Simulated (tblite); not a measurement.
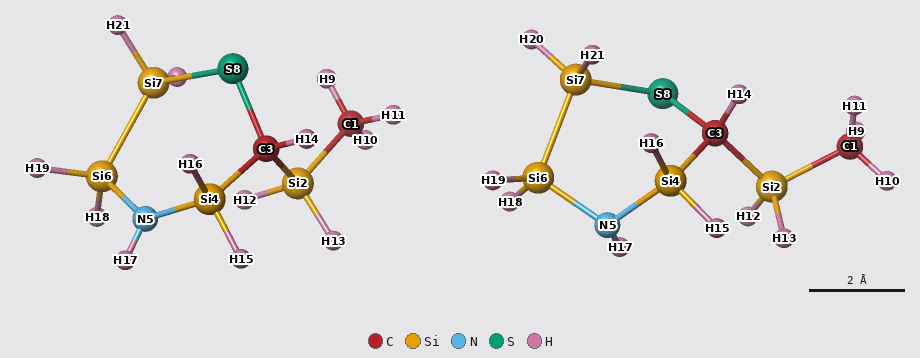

Two geometries of C₂H₁₃NSSi₄, drawn at one scale. One is the start of a relaxation, the other its converged end. Style: ball-and-stick. Shown at a tilt.

Theory: GFN2-xTB geometry optimisation, gas phase (tblite). 

Which geometry has the lower energy?

Answer. The left one is the relaxed one. H20 moves most after the best rigid fit: 2.67 Å. By element the largest moves are H 2.67 Å, S 2.03 Å, C 1.08 Å, Si 0.97 Å, N 0.41 Å. Near-neighbour distances that change, for instance: Si4–Si7 3.227 → 3.749 Å, Si2–C3 1.843 → 1.907 Å, N5–Si6 1.802 → 1.738 Å, Si6–Si7 2.248 → 2.300 Å. Bond angles that change, for instance: Si4–N5–Si6 112.6° → 132.4°, Si2–C3–Si4 107.4° → 117.4°, Si6–Si7–H21 106.3° → 116.1°. Groups turn about Si7–S8 by about 105°, C3–S8 by about 90°, Si6–Si7 by about 45°. The energy falls by 106.8 kJ/mol in 259 geometry steps.

Run time: the GFN2-xTB geometry optimisation behind this (21 atoms in its input) took 5.8 s of wall time on one thread of Arm Neoverse N1, with a peak memory of 0.18 GiB. The host was shared, so the time is rough.
